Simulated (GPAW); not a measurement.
# Mo chain with a Pt atom on top of one atom: one junction, four ways to compute it

The conductance of a Mo chain with a Pt atom on top of one atom at zero bias, for electrons of each energy, on one geometry (GPAW), by PBE and DZP basis; PBE and SZP basis; PBE and SZ basis; LDA and DZP basis. SZ, SZP and DZP are atomic-orbital bases of growing size. The atoms stand where they were built, without relaxation. Spin–orbit coupling is left out. Both spins are treated alike.

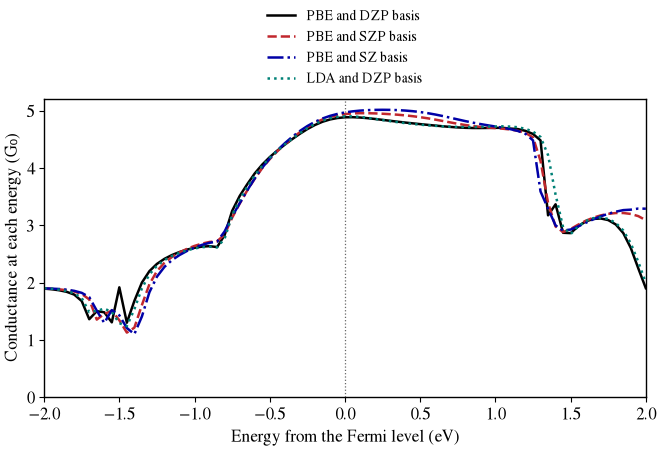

| run | conductance at the Fermi level (G₀ = 2e²/h) |
| --- | --- |
| PBE and DZP basis | 4.89 |
| PBE and SZP basis | 4.94 |
| PBE and SZ basis | 4.97 |
| LDA and DZP basis | 4.90 |

At the Fermi level the conductances lie within 2 % of each other. The largest difference from the first one anywhere in the window is 1.4 G₀.

Measured cost of this study's runs, whether or not they are used above (GPAW, transmission, Mo15Pt, 16 atoms, k-mesh 1×1×3, transverse mesh 1×1), all on 1 thread of Intel Xeon 6975P-C (Granite Rapids), shared host:

| level | basis | wall time |
| --- | --- | --- |
| PBE, LCAO | dzp | 3.5 min |
| PBE, LCAO | szp(dzp) | 2 min |
| PBE, LCAO | sz(dzp) | 93 s |
| LDA, LCAO | dzp | 3.3 min |
